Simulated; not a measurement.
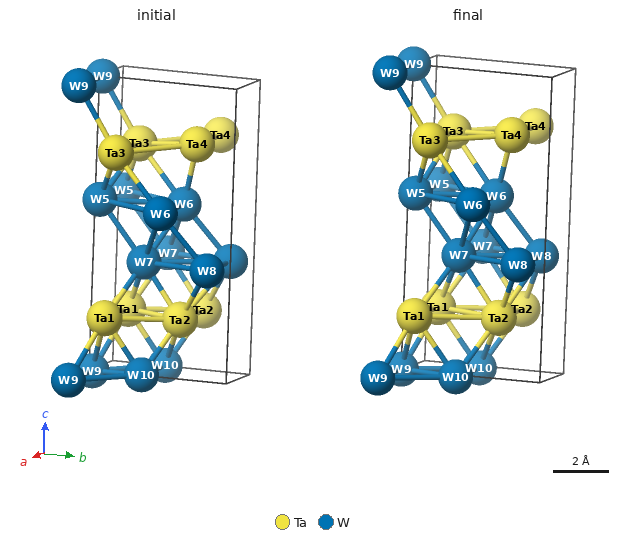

The structure of solid Ta2W3 (a generated structure, set up in P1) (coarse preliminary run) before (left) and after (right) a relaxation, at one scale.

A ball-and-stick model of the cell of the calculation, reduced to other axes, repeated 2 × 1 × 1 with one cell outlined, seen slightly off an axis. Lengths and directions refer to the drawn axes.

The calculation used an electronic-structure code, DFT PBE, scalar-relativistic, plane waves, PAW. Set-up: plane-wave cutoff 420 eV; k-point mesh 8 × 4 × 8; occupations gaussian; smearing width 0.2 eV; no spin polarisation; cell and atoms relaxed; force threshold 0.025 eV/Å; at most 60 steps.

Q: What changed between the two?

A: The run was cut off at its time limit before the relaxation converged, so the last structure is only a point on the way. The atom that moves furthest relative to the cell is Ta2 (0.20 Å roughly along [−1 3 0]). Largest moves by element: Ta 0.20 Å, W 0.14 Å. Cell: a 3.075 → 3.080 Å (+0.1 %), b 5.200 → 5.259 Å (+1.2 %), c 10.801 → 11.196 Å (+3.7 %), α 93.7° → 92.9°, β 97.2° → 96.3°. Volume +5.3 %. Among the contacts that change: Ta1–W7 2.558 → 2.879 Å, Ta1–Ta2 2.897 → 3.189 Å, Ta1–Ta2 (another image) 2.837 → 3.117 Å, W5–W6 2.536 → 2.784 Å. The space group stays P1 (No. 1). Over 1 geometry step the energy falls by 252 meV per atom. The largest force component goes from 3 to 1.2 eV/Å. The pressure goes from 14.92 to −5.44 GPa. Cost: 9.1 min on 1 thread of Intel(R) Xeon(R) Processor @ 2.70GHz, on a shared host, peak memory 1.4 GiB.
